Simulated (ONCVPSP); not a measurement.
Fe: pseudopotential generation

- system: iron (Fe, Z = 26), core [Ne] 3s2, reference valence 3p6 3d6 4s1.75 (an ion of charge +0.25), valence charge 14.
- method: ONCV potential, PW91, scalar-relativistic, made with ONCVPSP 4.0.1

**Input**
```
# ATOM AND REFERENCE CONFIGURATION
# atsym  z   nc   nv     iexc    psfile
  Fe 26.00    4    3  -109134      upf
#
#   n    l    f
    1    0    2.00
    2    0    2.00
    2    1    6.00
    3    0    2.00
    3    1    6.00
    3    2    6.00
    4    0    1.75
#
# PSEUDOPOTENTIAL AND OPTIMIZATION
# lmax
    2
#
#   l,   rc,      ep,       ncon, nbas, qcut
    0    2.15    0.00    4    8    3.40
    1    1.00    0.00    4    8   13.40
    2    1.00    0.00    4    9   14.10
#
# LOCAL POTENTIAL
# lloc, lpopt,  rc(5),   dvloc0
    2    5    1.00    0.00
#
# VANDERBILT-KLEINMAN-BYLANDER PROJECTORs
# l, nproj, debl
    0    2    3.60
    1    2    2.30
    2    0    1.10
#
# MODEL CORE CHARGE
# icmod, fcfact, rcfact
    0    0.00    0.00
#
# LOG DERIVATIVE ANALYSIS
# epsh1, epsh2, depsh
   -4.00    5.00    0.02
#
# OUTPUT GRID
# rlmax, drl
    6.00    0.01
#
# TEST CONFIGURATIONS
# ncnf
    4
# nvcnf
#   n    l    f
    3
    3    1    6.00
    3    2    6.00
    4    0    2.00
#
    3
    3    1    6.00
    3    2    6.00
    4    0    1.00
#
    3
    3    1    6.00
    3    2    6.00
    4    0    0.00
#
    3
    3    1    6.00
    3    2    7.00
    4    0    1.00
#
```

Hardware: 1 CPU thread, shared host.

Run as:
```bash
oncvpsp.x < Fe.dat > Fe.out
```

**The program's output (extracts)**
```
ONCVPSP  (Optimized Norm-Conservinng Vanderbilt PSeudopotential)
scalar-relativistic version 4.0.1

#   n    l    f        energy (Ha)
    1    0    2.00    -2.5733948E+02
    2    0    2.00    -3.0203356E+01
    2    1    6.00    -2.5753113E+01
    3    0    2.00    -3.5281230E+00
    3    1    6.00    -2.2814369E+00
    3    2    6.00    -3.5118765E-01
    4    0    1.75    -2.5791394E-01

Reference configufation results
  iterations    30
  all-electron total energy (Ha)   -1.27273410D+03

Begin loop to  construct optimized pseudo wave functions
and semi-local pseudopoentials for all angular momenta

   Wellstate for l =  0  n =  7
     eigenvalue =   3.3421
     asymptotic potential =   3.8421
     half-point radius =  4.3018

Calculating optimized projector #   1

 for l=   0

    Fraction of norm inside rc  0.268142
    Optimizing pswf for qcut=   3.39 a_B^-1,  ecut=   5.76 Ha
    Residual kinetic energy error=  1.34D-04 Ha

    Energy error per electron        Cutoff
         Ha          eV             Ha
         0.01000     0.27211        2.82
         0.00100     0.02721        4.48
         0.00010     0.00272        6.01
         0.00001     0.00027       18.83

Calculating optimized projector #   2

 for l=   0

    Fraction of norm inside rc  0.095421
    Optimizing pswf for qcut=   3.39 a_B^-1,  ecut=   5.76 Ha
    Residual kinetic energy error=  4.87D-02 Ha

    Energy error per electron        Cutoff
         Ha          eV             Ha
         0.01000     0.27211        7.59
         0.00100     0.02721       18.51
         0.00010     0.00272       41.39
         0.00001     0.00027       48.52

   Wellstate for l =  1  n =  4
     eigenvalue =   0.0186
     asymptotic potential =   0.5186
     half-point radius =  4.6599

Calculating optimized projector #   1

 for l=   1

    Fraction of norm inside rc  0.709270
    Optimizing pswf for qcut=  13.39 a_B^-1,  ecut=  89.60 Ha
    Residual kinetic energy error=  6.86D-07 Ha

    Energy error per electron        Cutoff
         Ha          eV             Ha
         0.01000     0.27211       24.64
         0.00100     0.02721       49.47
         0.00010     0.00272       67.16
         0.00001     0.00027       78.40

Calculating optimized projector #   2

 for l=   1

    Fraction of norm inside rc  0.034448
    Optimizing pswf for qcut=  13.39 a_B^-1,  ecut=  89.60 Ha
    Residual kinetic energy error=  1.18D-07 Ha

    Energy error per electron        Cutoff
         Ha          eV             Ha
         0.01000     0.27211       17.97
         0.00100     0.02721       25.58
         0.00010     0.00272       51.75
         0.00001     0.00027       69.55

Calculating optimized projector #   1

 for l=   2

    Fraction of norm inside rc  0.522008
    Optimizing pswf for qcut=  14.10 a_B^-1,  ecut=  99.34 Ha
    Residual kinetic energy error=  2.17D-05 Ha

    Energy error per electron        Cutoff
         Ha          eV             Ha
         0.01000     0.27211       67.71
         0.00100     0.02721       81.31
         0.00010     0.00272       91.96
         0.00001     0.00027      151.75

Construct Vanderbilt / Kleinmman-Bylander projectors

B matrix Hermiticity error, ll=   0
   1   2    1.1845E-04

  Orthonormal projector coefficients  1.2970E+01  1.1082E+00

B matrix Hermiticity error, ll=   1
   1   2    2.1780E-04

  Orthonormal projector coefficients  1.2025E+01 -7.9465E+00

Pseudoatom total energy  -88.784957

Diagnostic tests using Vanderbilt-Kleinman-Bylander pseudopotentials
  1 or more projectors used as specified by nproj input data

   l    rcore       rmatch      e in        delta e   norm test  slope test

   0   2.1600867   2.2256716  -0.2579139  -0.0000005   1.0000130   1.0000008
   0   2.1600867   2.2256716   3.3420861   0.0000532   1.0002389   1.0002389

   1   1.0044531   1.0349504  -2.2814369  -0.0000550   1.0002061   1.0002355
   1   1.0044531   1.0349504   0.0185631  -0.0000459   1.0002814   1.0002814

   2   1.0044531   1.0349504  -0.3511877   0.0000056   1.0000046   0.9999991

 Testing for bound ghosts
   n   l    E NL Schr. Eq   E Basis Diag.   E Cutoff

       0                      -10.940486     55.77  WARNING - GHOST(-)
   1   0       -0.257914       -0.250888     55.77

   2   1       -2.281492       -2.280332    299.83

 Testing for highly-localized positive-energy ghosts
       l    <radius>/rc     E Basis Diag.   E Cutoff

       0        0.781899        4.699843     55.77  WARNING - GHOST(+)

Test configuration 0

   n   l     f        eae           eps        diff
   1   0  2.0000 -257.33947500
   2   0  2.0000  -30.20335626
   2   1  6.0000  -25.75311327
   3   0  2.0000   -3.52812304
   3   1  6.0000   -2.28143687   -2.28149183   -5.50D-05
   3   2  6.0000   -0.35118765   -0.35118201    5.65D-06
   4   0  1.7500   -0.25791394   -0.25791441   -4.62D-07

    Total energies and differences
      AE_ref= -1.27273410D+03  AE_tst= -1.27273410D+03  dif=  0.00D+00
      PS_ref= -8.87849574D+01  PS_tst= -8.87849574D+01  dif= -4.26D-14
      PSP excitation error=  4.26D-14

Test configuration 1

   n   l     f        eae           eps        diff
   1   0  2.0000 -257.26606670
   2   0  2.0000  -30.13136380
   2   1  6.0000  -25.68100059
   3   0  2.0000   -3.45505364
   3   1  6.0000   -2.20823782   -2.20883129   -5.93D-04
   3   2  6.0000   -0.27854692   -0.27890568   -3.59D-04
   4   0  2.0000   -0.19652782   -0.19645749    7.03D-05

    Total energies and differences
      AE_ref= -1.27273410D+03  AE_tst= -1.27279085D+03  dif= -5.67D-02
      PS_ref= -8.87849574D+01  PS_tst= -8.88416990D+01  dif= -5.67D-02
      PSP excitation error= -3.47D-06

Test configuration 2

   n   l     f        eae           eps        diff
   1   0  2.0000 -257.58248166
   2   0  2.0000  -30.44072234
   2   1  6.0000  -25.99095758
   3   0  2.0000   -3.76909953
   3   1  6.0000   -2.52277375   -2.52067832    2.10D-03
   3   2  6.0000   -0.58978892   -0.58832516    1.46D-03
   4   0  1.0000   -0.45532247   -0.45575491   -4.32D-04

    Total energies and differences
      AE_ref= -1.27273410D+03  AE_tst= -1.27246776D+03  dif=  2.66D-01
      PS_ref= -8.87849574D+01  PS_tst= -8.85184522D+01  dif=  2.67D-01
      PSP excitation error= -1.68D-04

Test configuration 3

   n   l     f        eae           eps        diff
   1   0  2.0000 -257.95306940
   2   0  2.0000  -30.80078307
   2   1  6.0000  -26.35190150
   3   0  2.0000   -4.13424600
   3   1  6.0000   -2.88806918   -2.88157151    6.50D-03
   3   2  6.0000   -0.94856595   -0.94394111    4.62D-03

    Total energies and differences
      AE_ref= -1.27273410D+03  AE_tst= -1.27187052D+03  dif=  8.64D-01
      PS_ref= -8.87849574D+01  PS_tst= -8.79203227D+01  dif=  8.65D-01
      PSP excitation error= -1.06D-03

Test configuration 4

   n   l     f        eae           eps        diff
   1   0  2.0000 -257.10190910
   2   0  2.0000  -29.94560757
   2   1  6.0000  -25.49733916
   3   0  2.0000   -3.28802963
   3   1  6.0000   -2.04629004   -2.04301668    3.27D-03
   3   2  7.0000   -0.14256492   -0.14106823    1.50D-03
   4   0  1.0000   -0.15810596   -0.15977488   -1.67D-03

    Total energies and differences
      AE_ref= -1.27273410D+03  AE_tst= -1.27282061D+03  dif= -8.65D-02
      PS_ref= -8.87849574D+01  PS_tst= -8.88696049D+01  dif= -8.46D-02
      PSP excitation error= -1.87D-03
```

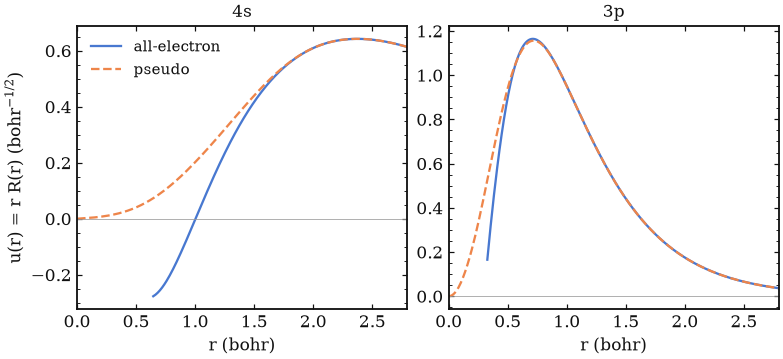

Pseudo-waves (dashed) against the all-electron radial functions (solid). The innermost oscillations of some all-electron curves aren't drawn. Reference configuration 3p6 3d6 4s1.75.

- Matching radii: 4s at 2.15 bohr; 3p at 1.00 bohr. The curves merge smoothly, so the plot gives these only roughly.
- Nodes of the pseudo-waves: 4s has no node; 3p has no node. The potential isn't sound: its ghost test gives GHOST(-) flagged for s at -297.7 eV; GHOST(+) flagged for s at 127.9 eV.

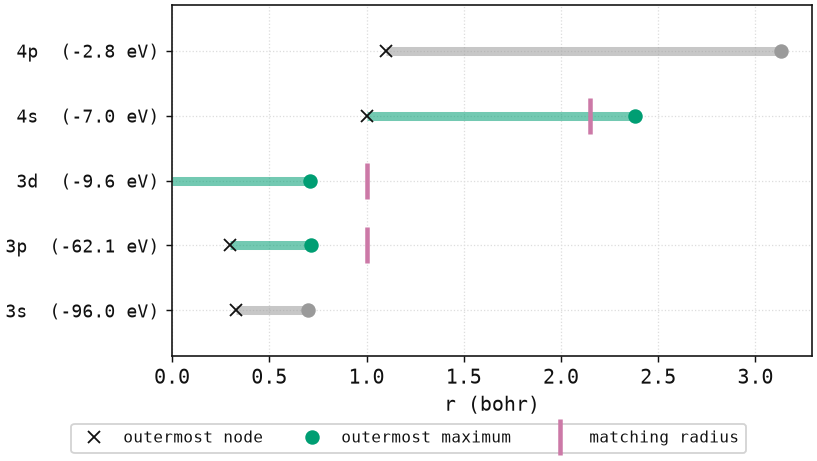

Outer shells of the all-electron reference atom: each bar runs from the outermost node (or the nucleus) to the outermost maximum of u(r); the tick is the radius chosen for the pseudo-wave. Shells without a tick have no pseudo-wave of their own. Levels, nodes and maxima are from ld1.x, scalar-relativistic.

- Radii against the shells: 3p: 1.00 bohr, outside the maximum; 3d: 1.00 bohr, outside the maximum; 4s: 2.15 bohr, between node and maximum.

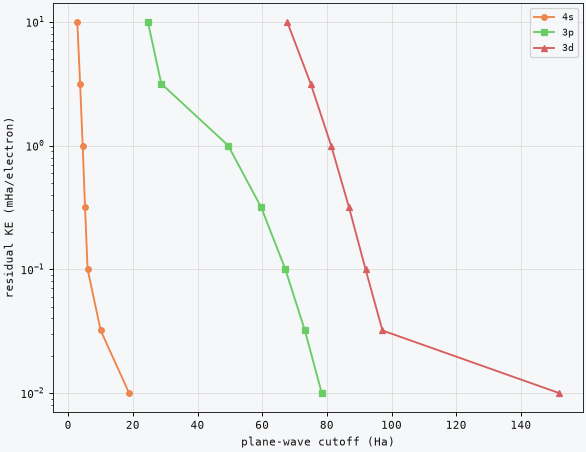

Residual kinetic energy of the pseudo-waves (the first of each channel, and further valence shells) beyond the plane-wave cutoff, as the generator prints it.

- Cutoffs for the occupied states: 81 Ha for 1 mHa and 92 Ha for 0.1 mHa per electron. The first is set by 3d.
- Hardest wave at 1 mHa per electron: 3d, with rc = 1.00 bohr and qcut = 14.1 1/bohr. The optimisation minimises, but can't always remove, the kinetic energy above qcut²/2 = 99.4 Ha, and a larger rc would as a rule soften the wave at some cost in transferability.
- Cutoffs for 1 mHa per electron: 3d: 81 Ha; 3p: 49 Ha; 4s: 4.5 Ha.

**Results in brief**

- outcome: generated, with a ghost state
- cutoffs needed: 81 Ha and 92 Ha (the cutoffs at which the residual kinetic energy of the hardest occupied pseudo-wave falls to 1 and 0.1 mHa per electron)
- ghost test: GHOST(-) flagged for s at -297.7 eV; GHOST(+) flagged for s at 127.9 eV
- largest excitation error: -51 meV (all-electron minus pseudo) for 3p6 3d7 4s1, out of 4 test configurations
- range over which the phases arctan(r R′/R) at the test radius agree within 0.05 rad (a looser test near the poles than one of phase shifts): s: between about -3.4 and 3.8 Ha; p: over the whole range computed; d: up to about 4.2 Ha; f: not judged, local potential alone
- wall time: 4.4 s

**Notes**

The potential has a bound ghost state, so it can't be used as it stands.
